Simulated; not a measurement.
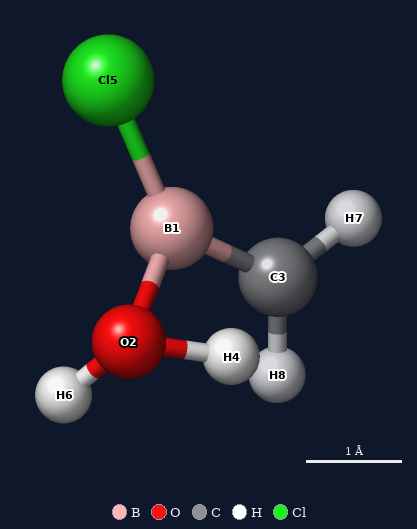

Fig. 1: The structure as given in the input (ball-and-stick view, seen at a tilt; atoms are numbered from 1 in the order of the input). Bond lengths as drawn: B–C 1.45 Å, B–Cl 1.75 Å, B–O 1.55 Å, C–H 1.09 to 1.10 Å and H–O 0.97 to 1.15 Å.

# CH$_{4}$BClO: molecular dynamics (part 1 of 3)

The run: molecular dynamics of CH$_{4}$BClO. Method and program: RKS PBE0/def2-SVP.

It belongs to a series of runs on one base structure; here: dynamics from the highest image of the converged band. Figures and captions count atoms from 1; the log counts them from 0 in places.

## What the program printed
```
Engine: dft, x86_64-unknown-linux-gnu
Functional definition: PBE0
  parameter a = 0.25
  parameter kappa = 0.804
  parameter beta = 0.06672455060314922
  exchange = (1 - a)*pbe_x(kappa = kappa, mu = beta*pi^2/3) + a*exact_x
  correlation = pbe_c(beta = beta)
865 factors; integrals over basis functions are off by at most 2.9e-4 eV
mean field evaluation 1: about -16325.4436 eV, gradient 5.4e1 eV
mean field evaluation 2: about -16321.0168 eV, gradient 6.5e1 eV
mean field evaluation 4: about -16332.2139 eV, gradient 2.7e0 eV
mean field evaluation 8: about -16332.2683 eV, gradient 1.6e-1 eV
mean field evaluation 16: about -16332.2684 eV, gradient 1.2e-5 eV
mean field -16332.26840202 eV, -600.1997933651 hartree, gradient 1.2e-5 eV, S^2 0.000000; 0 other end points of the search recorded, 0 dependent functions left out
the calculation of the forces begins
reference -16332.26842336 eV, -600.1997941492 hartree; 20, 20 occupied and 60, 60 virtual orbitals, 865 factors
md step     0: t =     0.00 fs  T =   300.0 K  F+E_penalty+E_count = -16332.26840202 eV  E_kin = 0.232668 eV  conserved = -16332.03573402 eV  (27 SCF iters)
these checks for a lower state are left out or cut short: starts, cluster_reference, orbital_swaps, neighbouring_geometries, increment
865 factors; integrals over basis functions are off by at most 3.0e-4 eV
mean field -16332.26375013 eV, -600.1996224115 hartree, gradient 1.3e-5 eV, S^2 0.000000; 0 other end points of the search recorded, 0 dependent functions left out
the calculation of the forces begins
reference -16332.26377146 eV, -600.1996231952 hartree; 20, 20 occupied and 60, 60 virtual orbitals, 865 factors
md step     1: t =     0.50 fs  T =   294.1 K  F+E_penalty+E_count = -16332.26375013 eV  E_kin = 0.228102 eV  conserved = -16332.03564860 eV  (32 SCF iters)
[... from here on the SCF iterations and repeated set-up lines of each step are left out, up to the last step ...]
md step     2: t =     1.00 fs  T =   278.6 K  F+E_penalty+E_count = -16332.25138751 eV  E_kin = 0.216034 eV  conserved = -16332.03535364 eV  (32 SCF iters)
md step     3: t =     1.50 fs  T =   259.1 K  F+E_penalty+E_count = -16332.23594807 eV  E_kin = 0.200955 eV  conserved = -16332.03499357 eV  (32 SCF iters)
md step     4: t =     2.00 fs  T =   242.6 K  F+E_penalty+E_count = -16332.22296454 eV  E_kin = 0.188180 eV  conserved = -16332.03478445 eV  (32 SCF iters)
md step     5: t =     2.50 fs  T =   233.1 K  F+E_penalty+E_count = -16332.21563753 eV  E_kin = 0.180787 eV  conserved = -16332.03485067 eV  (31 SCF iters)
md step     6: t =     3.00 fs  T =   229.4 K  F+E_penalty+E_count = -16332.21300408 eV  E_kin = 0.177886 eV  conserved = -16332.03511783 eV  (32 SCF iters)
md step     7: t =     3.50 fs  T =   226.5 K  F+E_penalty+E_count = -16332.21101922 eV  E_kin = 0.175636 eV  conserved = -16332.03538364 eV  (32 SCF iters)
md step     8: t =     4.00 fs  T =   219.3 K  F+E_penalty+E_count = -16332.20555505 eV  E_kin = 0.170072 eV  conserved = -16332.03548293 eV  (32 SCF iters)
md step     9: t =     4.50 fs  T =   205.7 K  F+E_penalty+E_count = -16332.19493419 eV  E_kin = 0.159551 eV  conserved = -16332.03538335 eV  (32 SCF iters)
md step    10: t =     5.00 fs  T =   187.5 K  F+E_penalty+E_count = -16332.18054123 eV  E_kin = 0.145383 eV  conserved = -16332.03515822 eV  (32 SCF iters)
md step    11: t =     5.50 fs  T =   168.7 K  F+E_penalty+E_count = -16332.16577921 eV  E_kin = 0.130864 eV  conserved = -16332.03491505 eV  (32 SCF iters)
md step    12: t =     6.00 fs  T =   154.3 K  F+E_penalty+E_count = -16332.15441870 eV  E_kin = 0.119677 eV  conserved = -16332.03474184 eV  (25 SCF iters)
md step    13: t =     6.50 fs  T =   147.6 K  F+E_penalty+E_count = -16332.14918300 eV  E_kin = 0.114494 eV  conserved = -16332.03468904 eV  (24 SCF iters)
md step    14: t =     7.00 fs  T =   149.7 K  F+E_penalty+E_count = -16332.15090742 eV  E_kin = 0.116137 eV  conserved = -16332.03477007 eV  (24 SCF iters)
md step    15: t =     7.50 fs  T =   159.0 K  F+E_penalty+E_count = -16332.15830562 eV  E_kin = 0.123341 eV  conserved = -16332.03496472 eV  (25 SCF iters)
md step    16: t =     8.00 fs  T =   171.6 K  F+E_penalty+E_count = -16332.16831187 eV  E_kin = 0.133095 eV  conserved = -16332.03521658 eV  (32 SCF iters)
md step    17: t =     8.50 fs  T =   182.5 K  F+E_penalty+E_count = -16332.17701000 eV  E_kin = 0.141575 eV  conserved = -16332.03543503 eV  (28 SCF iters)
md step    18: t =     9.00 fs  T =   187.7 K  F+E_penalty+E_count = -16332.18108975 eV  E_kin = 0.145576 eV  conserved = -16332.03551383 eV  (32 SCF iters)
md step    19: t =     9.50 fs  T =   185.8 K  F+E_penalty+E_count = -16332.17947555 eV  E_kin = 0.144091 eV  conserved = -16332.03538464 eV  (32 SCF iters)
md step    20: t =    10.00 fs  T =   179.5 K  F+E_penalty+E_count = -16332.17429158 eV  E_kin = 0.139205 eV  conserved = -16332.03508667 eV  (32 SCF iters)
md step    21: t =    10.50 fs  T =   174.6 K  F+E_penalty+E_count = -16332.17016415 eV  E_kin = 0.135379 eV  conserved = -16332.03478547 eV  (32 SCF iters)
md step    22: t =    11.00 fs  T =   176.7 K  F+E_penalty+E_count = -16332.17168825 eV  E_kin = 0.137012 eV  conserved = -16332.03467597 eV  (32 SCF iters)
md step    23: t =    11.50 fs  T =   187.9 K  F+E_penalty+E_count = -16332.18053791 eV  E_kin = 0.145714 eV  conserved = -16332.03482383 eV  (32 SCF iters)
md step    24: t =    12.00 fs  T =   205.5 K  F+E_penalty+E_count = -16332.19450932 eV  E_kin = 0.159405 eV  conserved = -16332.03510422 eV  (32 SCF iters)
md step    25: t =    12.50 fs  T =   224.4 K  F+E_penalty+E_count = -16332.20935852 eV  E_kin = 0.174050 eV  conserved = -16332.03530875 eV  (32 SCF iters)
md step    26: t =    13.00 fs  T =   240.6 K  F+E_penalty+E_count = -16332.22191907 eV  E_kin = 0.186619 eV  conserved = -16332.03529961 eV  (32 SCF iters)
md step    27: t =    13.50 fs  T =   254.3 K  F+E_penalty+E_count = -16332.23225603 eV  E_kin = 0.197188 eV  conserved = -16332.03506818 eV  (31 SCF iters)
md step    28: t =    14.00 fs  T =   269.8 K  F+E_penalty+E_count = -16332.24390557 eV  E_kin = 0.209214 eV  conserved = -16332.03469206 eV  (31 SCF iters)
md step    29: t =    14.50 fs  T =   294.6 K  F+E_penalty+E_count = -16332.26274806 eV  E_kin = 0.228480 eV  conserved = -16332.03426761 eV  (31 SCF iters)
md step    30: t =    15.00 fs  T =   337.4 K  F+E_penalty+E_count = -16332.29551634 eV  E_kin = 0.261645 eV  conserved = -16332.03387084 eV  (31 SCF iters)
md step    31: t =    15.50 fs  T =   406.2 K  F+E_penalty+E_count = -16332.34858017 eV  E_kin = 0.315028 eV  conserved = -16332.03355247 eV  (31 SCF iters)
md step    32: t =    16.00 fs  T =   507.8 K  F+E_penalty+E_count = -16332.42715590 eV  E_kin = 0.393808 eV  conserved = -16332.03334746 eV  (31 SCF iters)
md step    33: t =    16.50 fs  T =   646.7 K  F+E_penalty+E_count = -16332.53482911 eV  E_kin = 0.501541 eV  conserved = -16332.03328829 eV  (31 SCF iters)
md step    34: t =    17.00 fs  T =   825.0 K  F+E_penalty+E_count = -16332.67322327 eV  E_kin = 0.639815 eV  conserved = -16332.03340830 eV  (31 SCF iters)
md step    35: t =    17.50 fs  T =  1041.8 K  F+E_penalty+E_count = -16332.84172738 eV  E_kin = 0.807989 eV  conserved = -16332.03373820 eV  (27 SCF iters)
md step    36: t =    18.00 fs  T =  1293.2 K  F+E_penalty+E_count = -16333.03727744 eV  E_kin = 1.002988 eV  conserved = -16332.03428984 eV  (31 SCF iters)
md step    37: t =    18.50 fs  T =  1572.1 K  F+E_penalty+E_count = -16333.25428796 eV  E_kin = 1.219253 eV  conserved = -16332.03503450 eV  (31 SCF iters)
md step    38: t =    19.00 fs  T =  1868.4 K  F+E_penalty+E_count = -16333.48492911 eV  E_kin = 1.449060 eV  conserved = -16332.03586878 eV  (31 SCF iters)
md step    39: t =    19.50 fs  T =  2170.8 K  F+E_penalty+E_count = -16333.72015704 eV  E_kin = 1.683564 eV  conserved = -16332.03659331 eV  (31 SCF iters)
md step    40: t =    20.00 fs  T =  2468.9 K  F+E_penalty+E_count = -16333.95179921 eV  E_kin = 1.914773 eV  conserved = -16332.03702650 eV  (31 SCF iters)
md step    41: t =    20.50 fs  T =  2755.4 K  F+E_penalty+E_count = -16334.17431538 eV  E_kin = 2.137004 eV  conserved = -16332.03731148 eV  (30 SCF iters)
md step    42: t =    21.00 fs  T =  3023.5 K  F+E_penalty+E_count = -16334.38286176 eV  E_kin = 2.344919 eV  conserved = -16332.03794233 eV  (31 SCF iters)
md step    43: t =    21.50 fs  T =  3259.8 K  F+E_penalty+E_count = -16334.56744360 eV  E_kin = 2.528189 eV  conserved = -16332.03925449 eV  (30 SCF iters)
md step    44: t =    22.00 fs  T =  3441.5 K  F+E_penalty+E_count = -16334.70987489 eV  E_kin = 2.669119 eV  conserved = -16332.04075587 eV  (31 SCF iters)
md step    45: t =    22.50 fs  T =  3544.9 K  F+E_penalty+E_count = -16334.79078472 eV  E_kin = 2.749264 eV  conserved = -16332.04152027 eV  (30 SCF iters)
md step    46: t =    23.00 fs  T =  3559.2 K  F+E_penalty+E_count = -16334.80154111 eV  E_kin = 2.760398 eV  conserved = -16332.04114301 eV  (31 SCF iters)
md step    47: t =    23.50 fs  T =  3493.6 K  F+E_penalty+E_count = -16334.74944400 eV  E_kin = 2.709509 eV  conserved = -16332.03993481 eV  (30 SCF iters)
md step    48: t =    24.00 fs  T =  3371.6 K  F+E_penalty+E_count = -16334.65337352 eV  E_kin = 2.614888 eV  conserved = -16332.03848507 eV  (31 SCF iters)
md step    49: t =    24.50 fs  T =  3221.2 K  F+E_penalty+E_count = -16334.53551548 eV  E_kin = 2.498271 eV  conserved = -16332.03724461 eV  (31 SCF iters)
md step    50: t =    25.00 fs  T =  3066.8 K  F+E_penalty+E_count = -16334.41487482 eV  E_kin = 2.378478 eV  conserved = -16332.03639718 eV  (30 SCF iters)
md step    51: t =    25.50 fs  T =  2925.2 K  F+E_penalty+E_count = -16334.30454481 eV  E_kin = 2.268630 eV  conserved = -16332.03591491 eV  (31 SCF iters)
md step    52: t =    26.00 fs  T =  2806.3 K  F+E_penalty+E_count = -16334.21208588 eV  E_kin = 2.176433 eV  conserved = -16332.03565283 eV  (30 SCF iters)
md step    53: t =    26.50 fs  T =  2715.7 K  F+E_penalty+E_count = -16334.14166356 eV  E_kin = 2.106223 eV  conserved = -16332.03544010 eV  (27 SCF iters)
md step    54: t =    27.00 fs  T =  2658.0 K  F+E_penalty+E_count = -16334.09658606 eV  E_kin = 2.061416 eV  conserved = -16332.03516969 eV  (30 SCF iters)
md step    55: t =    27.50 fs  T =  2638.1 K  F+E_penalty+E_count = -16334.08086962 eV  E_kin = 2.045986 eV  conserved = -16332.03488328 eV  (30 SCF iters)
md step    56: t =    28.00 fs  T =  2661.1 K  F+E_penalty+E_count = -16334.09862794 eV  E_kin = 2.063838 eV  conserved = -16332.03479032 eV  (30 SCF iters)
md step    57: t =    28.50 fs  T =  2728.2 K  F+E_penalty+E_count = -16334.15108859 eV  E_kin = 2.115916 eV  conserved = -16332.03517224 eV  (29 SCF iters)
md step    58: t =    29.00 fs  T =  2832.1 K  F+E_penalty+E_count = -16334.23266068 eV  E_kin = 2.196434 eV  conserved = -16332.03622684 eV  (30 SCF iters)
md step    59: t =    29.50 fs  T =  2953.1 K  F+E_penalty+E_count = -16334.32826101 eV  E_kin = 2.290278 eV  conserved = -16332.03798267 eV  (30 SCF iters)
md step    60: t =    30.00 fs  T =  3059.7 K  F+E_penalty+E_count = -16334.41326277 eV  E_kin = 2.373006 eV  conserved = -16332.04025655 eV  (31 SCF iters)
md step    61: t =    30.50 fs  T =  3113.2 K  F+E_penalty+E_count = -16334.45695381 eV  E_kin = 2.414483 eV  conserved = -16332.04247111 eV  (30 SCF iters)
md step    62: t =    31.00 fs  T =  3080.2 K  F+E_penalty+E_count = -16334.43223284 eV  E_kin = 2.388912 eV  conserved = -16332.04332057 eV  (29 SCF iters)
md step    63: t =    31.50 fs  T =  2958.0 K  F+E_penalty+E_count = -16334.33521822 eV  E_kin = 2.294139 eV  conserved = -16332.04107908 eV  (29 SCF iters)
md step    64: t =    32.00 fs  T =  2801.0 K  F+E_penalty+E_count = -16334.20804335 eV  E_kin = 2.172382 eV  conserved = -16332.03566114 eV  (30 SCF iters)
md step    65: t =    32.50 fs  T =  2712.8 K  F+E_penalty+E_count = -16334.13492376 eV  E_kin = 2.103969 eV  conserved = -16332.03095455 eV  (30 SCF iters)
md step    66: t =    33.00 fs  T =  2775.8 K  F+E_penalty+E_count = -16334.18467976 eV  E_kin = 2.152832 eV  conserved = -16332.03184739 eV  (30 SCF iters)
md step    67: t =    33.50 fs  T =  2974.4 K  F+E_penalty+E_count = -16334.34441420 eV  E_kin = 2.306812 eV  conserved = -16332.03760205 eV  (30 SCF iters)
md step    68: t =    34.00 fs  T =  3205.7 K  F+E_penalty+E_count = -16334.52918811 eV  E_kin = 2.486231 eV  conserved = -16332.04295665 eV  (29 SCF iters)
md step    69: t =    34.50 fs  T =  3364.3 K  F+E_penalty+E_count = -16334.65409087 eV  E_kin = 2.609220 eV  conserved = -16332.04487116 eV  (29 SCF iters)
md step    70: t =    35.00 fs  T =  3400.2 K  F+E_penalty+E_count = -16334.68108028 eV  E_kin = 2.637086 eV  conserved = -16332.04399457 eV  (29 SCF iters)
md step    71: t =    35.50 fs  T =  3317.2 K  F+E_penalty+E_count = -16334.61470288 eV  E_kin = 2.572725 eV  conserved = -16332.04197776 eV  (31 SCF iters)
md step    72: t =    36.00 fs  T =  3146.1 K  F+E_penalty+E_count = -16334.47983253 eV  E_kin = 2.440024 eV  conserved = -16332.03980806 eV  (27 SCF iters)
md step    73: t =    36.50 fs  T =  2925.2 K  F+E_penalty+E_count = -16334.30646178 eV  E_kin = 2.268660 eV  conserved = -16332.03780155 eV  (30 SCF iters)
md step    74: t =    37.00 fs  T =  2691.9 K  F+E_penalty+E_count = -16334.12381329 eV  E_kin = 2.087756 eV  conserved = -16332.03605736 eV  (29 SCF iters)
md step    75: t =    37.50 fs  T =  2479.9 K  F+E_penalty+E_count = -16333.95802901 eV  E_kin = 1.923330 eV  conserved = -16332.03469920 eV  (31 SCF iters)
md step    76: t =    38.00 fs  T =  2315.8 K  F+E_penalty+E_count = -16333.82989621 eV  E_kin = 1.796045 eV  conserved = -16332.03385138 eV  (31 SCF iters)
md step    77: t =    38.50 fs  T =  2216.7 K  F+E_penalty+E_count = -16333.75272474 eV  E_kin = 1.719180 eV  conserved = -16332.03354506 eV  (31 SCF iters)
md step    78: t =    39.00 fs  T =  2189.2 K  F+E_penalty+E_count = -16333.73158851 eV  E_kin = 1.697859 eV  conserved = -16332.03372955 eV  (31 SCF iters)
md step    79: t =    39.50 fs  T =  2230.0 K  F+E_penalty+E_count = -16333.76384085 eV  E_kin = 1.729474 eV  conserved = -16332.03436703 eV  (31 SCF iters)
md step    80: t =    40.00 fs  T =  2326.3 K  F+E_penalty+E_count = -16333.83965131 eV  E_kin = 1.804155 eV  conserved = -16332.03549640 eV  (30 SCF iters)
md step    81: t =    40.50 fs  T =  2455.6 K  F+E_penalty+E_count = -16333.94168740 eV  E_kin = 1.904481 eV  conserved = -16332.03720611 eV  (30 SCF iters)
md step    82: t =    41.00 fs  T =  2585.1 K  F+E_penalty+E_count = -16334.04439624 eV  E_kin = 2.004905 eV  conserved = -16332.03949132 eV  (31 SCF iters)
md step    83: t =    41.50 fs  T =  2673.1 K  F+E_penalty+E_count = -16334.11512637 eV  E_kin = 2.073184 eV  conserved = -16332.04194279 eV  (31 SCF iters)
md step    84: t =    42.00 fs  T =  2679.8 K  F+E_penalty+E_count = -16334.12165098 eV  E_kin = 2.078330 eV  conserved = -16332.04332120 eV  (31 SCF iters)
md step    85: t =    42.50 fs  T =  2591.1 K  F+E_penalty+E_count = -16334.05124505 eV  E_kin = 2.009535 eV  conserved = -16332.04170959 eV  (31 SCF iters)
md step    86: t =    43.00 fs  T =  2449.9 K  F+E_penalty+E_count = -16333.93654338 eV  E_kin = 1.900012 eV  conserved = -16332.03653171 eV  (31 SCF iters)
md step    87: t =    43.50 fs  T =  2355.2 K  F+E_penalty+E_count = -16333.85809189 eV  E_kin = 1.826615 eV  conserved = -16332.03147706 eV  (31 SCF iters)
md step    88: t =    44.00 fs  T =  2393.9 K  F+E_penalty+E_count = -16333.88877307 eV  E_kin = 1.856645 eV  conserved = -16332.03212843 eV  (31 SCF iters)
md step    89: t =    44.50 fs  T =  2553.9 K  F+E_penalty+E_count = -16334.01888925 eV  E_kin = 1.980722 eV  conserved = -16332.03816696 eV  (31 SCF iters)
md step    90: t =    45.00 fs  T =  2730.2 K  F+E_penalty+E_count = -16334.16104845 eV  E_kin = 2.117445 eV  conserved = -16332.04360374 eV  (28 SCF iters)
md step    91: t =    45.50 fs  T =  2818.9 K  F+E_penalty+E_count = -16334.23105500 eV  E_kin = 2.186197 eV  conserved = -16332.04485761 eV  (31 SCF iters)
md step    92: t =    46.00 fs  T =  2783.1 K  F+E_penalty+E_count = -16334.20145465 eV  E_kin = 2.158467 eV  conserved = -16332.04298749 eV  (30 SCF iters)
md step    93: t =    46.50 fs  T =  2645.0 K  F+E_penalty+E_count = -16334.09167623 eV  E_kin = 2.051344 eV  conserved = -16332.04033209 eV  (31 SCF iters)
md step    94: t =    47.00 fs  T =  2447.1 K  F+E_penalty+E_count = -16333.93605811 eV  E_kin = 1.897862 eV  conserved = -16332.03819660 eV  (30 SCF iters)
md step    95: t =    47.50 fs  T =  2227.0 K  F+E_penalty+E_count = -16333.76395736 eV  E_kin = 1.727199 eV  conserved = -16332.03675879 eV  (30 SCF iters)
md step    96: t =    48.00 fs  T =  2011.6 K  F+E_penalty+E_count = -16333.59583665 eV  E_kin = 1.560093 eV  conserved = -16332.03574371 eV  (31 SCF iters)
md step    97: t =    48.50 fs  T =  1820.1 K  F+E_penalty+E_count = -16333.44653344 eV  E_kin = 1.411615 eV  conserved = -16332.03491795 eV  (31 SCF iters)
md step    98: t =    49.00 fs  T =  1668.7 K  F+E_penalty+E_count = -16333.32842059 eV  E_kin = 1.294195 eV  conserved = -16332.03422599 eV  (31 SCF iters)
md step    99: t =    49.50 fs  T =  1571.0 K  F+E_penalty+E_count = -16333.25210317 eV  E_kin = 1.218375 eV  conserved = -16332.03372812 eV  (31 SCF iters)
md step   100: t =    50.00 fs  T =  1536.8 K  F+E_penalty+E_count = -16333.22538027 eV  E_kin = 1.191872 eV  conserved = -16332.03350858 eV  (31 SCF iters)
md step   101: t =    50.50 fs  T =  1570.7 K  F+E_penalty+E_count = -16333.25180036 eV  E_kin = 1.218166 eV  conserved = -16332.03363445 eV  (30 SCF iters)
md step   102: t =    51.00 fs  T =  1670.2 K  F+E_penalty+E_count = -16333.32949999 eV  E_kin = 1.295339 eV  conserved = -16332.03416140 eV  (31 SCF iters)
md step   103: t =    51.50 fs  T =  1824.7 K  F+E_penalty+E_count = -16333.45033365 eV  E_kin = 1.415180 eV  conserved = -16332.03515393 eV  (31 SCF iters)
md step   104: t =    52.00 fs  T =  2014.5 K  F+E_penalty+E_count = -16333.59907168 eV  E_kin = 1.562386 eV  conserved = -16332.03668601 eV  (31 SCF iters)
md step   105: t =    52.50 fs  T =  2210.0 K  F+E_penalty+E_count = -16333.75274959 eV  E_kin = 1.713966 eV  conserved = -16332.03878375 eV  (31 SCF iters)
md step   106: t =    53.00 fs  T =  2372.3 K  F+E_penalty+E_count = -16333.88113567 eV  E_kin = 1.839880 eV  conserved = -16332.04125562 eV  (31 SCF iters)
md step   107: t =    53.50 fs  T =  2459.6 K  F+E_penalty+E_count = -16333.95090420 eV  E_kin = 1.907533 eV  conserved = -16332.04337076 eV  (31 SCF iters)
md step   108: t =    54.00 fs  T =  2442.6 K  F+E_penalty+E_count = -16333.93798308 eV  E_kin = 1.894418 eV  conserved = -16332.04356504 eV  (30 SCF iters)
md step   109: t =    54.50 fs  T =  2334.7 K  F+E_penalty+E_count = -16333.85076725 eV  E_kin = 1.810667 eV  conserved = -16332.04010019 eV  (28 SCF iters)
md step   110: t =    55.00 fs  T =  2215.4 K  F+E_penalty+E_count = -16333.75189677 eV  E_kin = 1.718203 eV  conserved = -16332.03369349 eV  (31 SCF iters)
md step   111: t =    55.50 fs  T =  2207.2 K  F+E_penalty+E_count = -16333.74133476 eV  E_kin = 1.711835 eV  conserved = -16332.02949981 eV  (31 SCF iters)
md step   112: t =    56.00 fs  T =  2383.8 K  F+E_penalty+E_count = -16333.88093463 eV  E_kin = 1.848772 eV  conserved = -16332.03216284 eV  (31 SCF iters)
```

Timing: the PBE0/def2-SVP dynamics run behind this (8 atoms in its input) took 2.6 min of wall time on 2 threads of Intel Xeon 6975P-C (Granite Rapids), with a peak memory of 0.17 GiB. The command was `dft run input.yaml --threads 2 --pin off --max-ram 3072MiB --backend cpu --events-out ev --progress --plain --runs-dir out`. The host was shared, so the time is rough. The program was a development build.
